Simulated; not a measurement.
## Electronic structure of C₄N (slab) in real space

The calculation's input:

```
crystal:
  lattice:
    - [4.9314011406, -1.0e-10, 0.0]
    - [-2.4657005702, 4.270718664, 0.0]
    - [0.0, 0.0, 18.3]
  atoms:
    - { symbol: C, position: [0.1666666667, 0.3333333333, 0.218579235] }
    - { symbol: C, position: [0.1666666667, 0.8333333333, 0.218579235] }
    - { symbol: C, position: [0.6666666667, 0.3333333333, 0.218579235] }
    - { symbol: C, position: [0.6666666667, 0.8333333333, 0.218579235] }
    - { symbol: C, position: [0.3333333333, 0.1666666667, 0.218579235] }
    - { symbol: C, position: [0.3333333333, 0.6666666667, 0.218579235] }
    - { symbol: C, position: [0.8333333333, 0.1666666667, 0.218579235] }
    - { symbol: C, position: [0.8333333333, 0.6666666667, 0.218579235] }
    - { symbol: "N", position: [0.1666666667, 0.3333333333, 0.3661202186] }
    - { symbol: "N", position: [0.1666666667, 0.3333333333, 0.4262295082] }
basis:
  ecutwfc: 420
kpoints:
  mp_grid: { grid: [6, 6, 1] }
hamiltonian:
  xc: pbe
  pseudopotentials: { kind: paw, paw: { folder: soft_1 } }
  dispersion: d3bj
scf:
  occupations: { method: gaussian, width: 0.1 }
output:
  forces: true
  eigenvalues: true
  write_density: true
  write_potential: true
  elf: true
  volumetric_format: npy
efield:
  axis: 3
  dipole_correction: true
  ramp_width: 0.04
```

Command:

```sh
dft run input.yaml --threads 1 --pin off --max-ram 3072MiB --backend cpu --events-out ev --progress --plain --runs-dir out
```

A point of a scan over the structure, not its minimum; not relaxed (largest force 0.5 eV/Å); PAW files of the earlier set (soft_1).

Level of theory: DFT PBE+D3(BJ), scalar-relativistic, plane waves, PAW.

In a PAW calculation such maps are meaningful between the atoms, not at the nuclei.

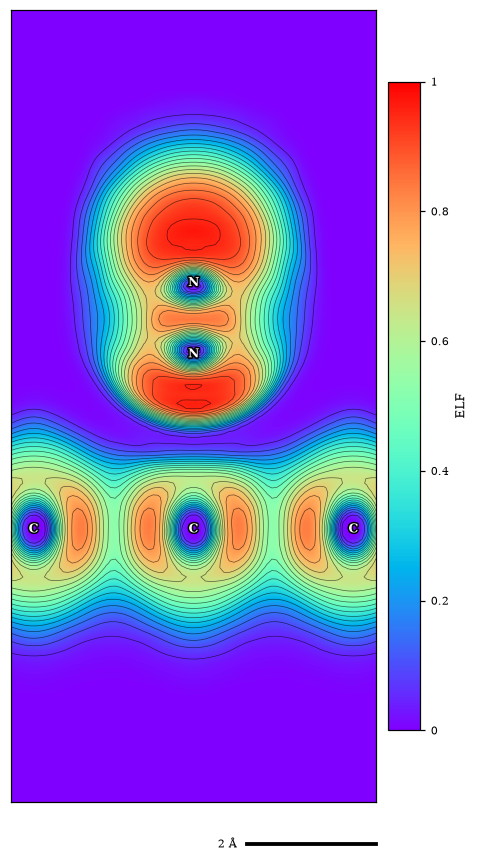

Figure 1. Electron localisation function on the (11̄0) plane of the calculation cell, a cut from vacuum to vacuum.

Q: Read the bonding off the picture.

A: The plane passes through C and N nuclei. Atoms just off the plane (C, 0.7 Å away) can leave unmarked features too. N–N (1.10 Å): the ELF peaks at about 0.85 between the atoms (inside overlapping PAW spheres, so only a guide) (a multiple bond). The ELF also peaks beside N, away from the bonds: lone-pair regions.

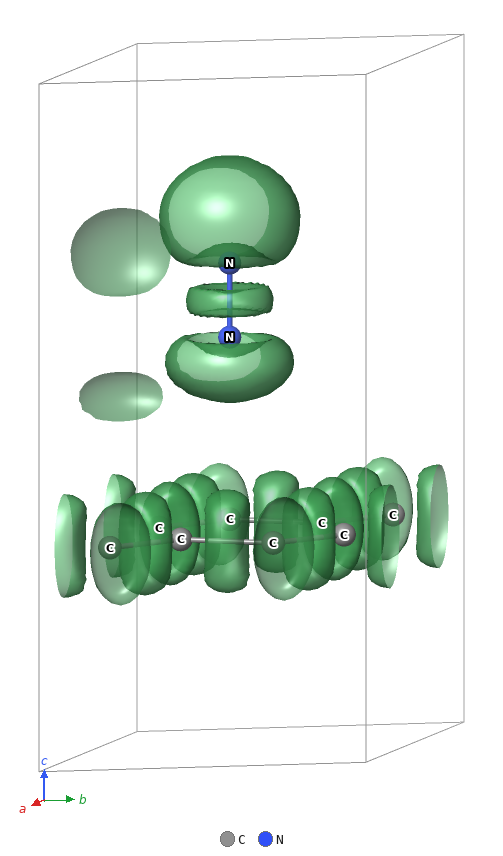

Figure 2. Isosurface of the ELF at 0.75 (green), seen slightly off an axis. Only the valence region is drawn (cores and ρ < 0.01 e/Å³ removed). Sticks mark near contacts.

Q: Identify the bonds, lone pairs and shells in this picture.

A: The ELF exceeds this value in twelve regions between bonded C–C atoms (shared pairs), one region between bonded N–N atoms (shared pairs) and two lobes on N, pointing away from the bonds (lone pairs), counted in one cell of 10 atoms. Counts are for one cell; the picture repeats the cell along the surface.


 C–C (1.42 Å): the ELF peaks at about 0.95 between the atoms, as expected for a covalent bond.

Run time: the PBE+D3(BJ) single point behind this (10 atoms in its input) took 23 s of wall time on one thread of AMD EPYC 7571, with a peak memory of 0.5 GiB. The host was shared with other jobs. The program was a development build.
